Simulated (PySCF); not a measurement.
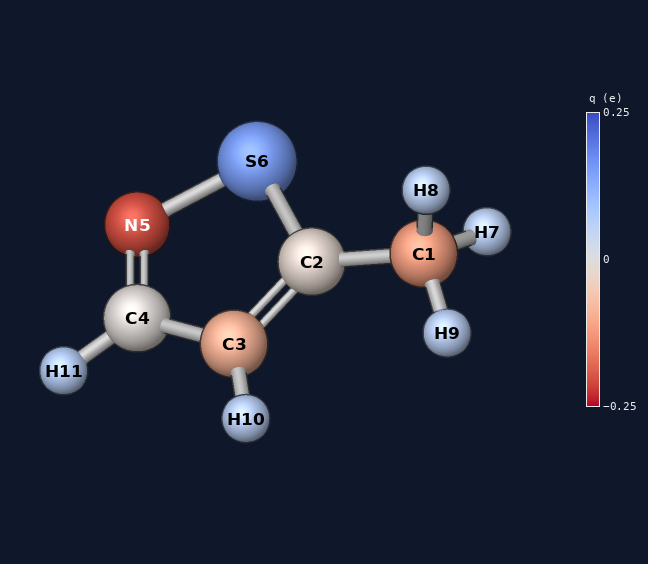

Atoms are coloured by their Hirshfeld charges. The computed structure is the end point of a PBE0-D3(BJ)/def2-SVP optimisation. No frequency run is at hand to confirm it as a minimum. Method: PBE0/def2-TZVP, gas phase (PySCF 2.14.0).

Give the Hirshfeld charges atom by atom.

```csv
atom,value (e)
C1,−0.12
C2,−0.02
C3,−0.09
C4,−0.01
N5,−0.20
S6,0.15
H7,0.05
H8,0.05
H9,0.06
H10,0.06
H11,0.06
```

The PBE0/def2-TZVP NMR shielding run behind this (11 atoms in its input) took 23 s on one thread (processor not recorded).
